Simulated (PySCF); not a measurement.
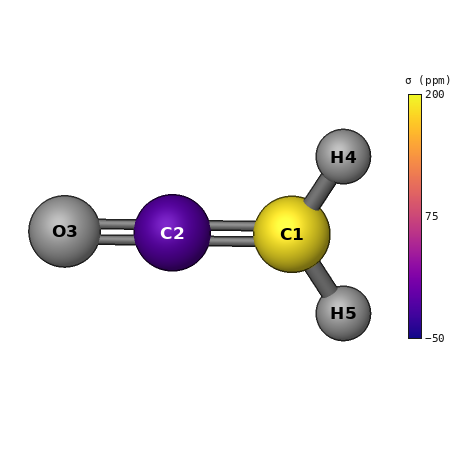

Atoms are coloured by their isotropic NMR shieldings (C only, the others grey). The geometry was computed by an optimisation with GFN2-xTB. No frequency run is at hand to confirm it as a minimum. Method: GIAO PBE0/pcSseg-1 NMR shielding, non-relativistic, gas phase (PySCF 2.14.0).

List the isotropic NMR shieldings of the C atoms.

```
atom  σ (ppm)
  C1    186.5
  C2    −11.3
```

Time and hardware: the PBE0/pcSseg-1 NMR shielding run behind this (5 atoms in its input) took 2.4 s of wall time on one thread of Arm Neoverse V1, with a peak memory of 0.28 GiB. The host was shared, so the time is rough.
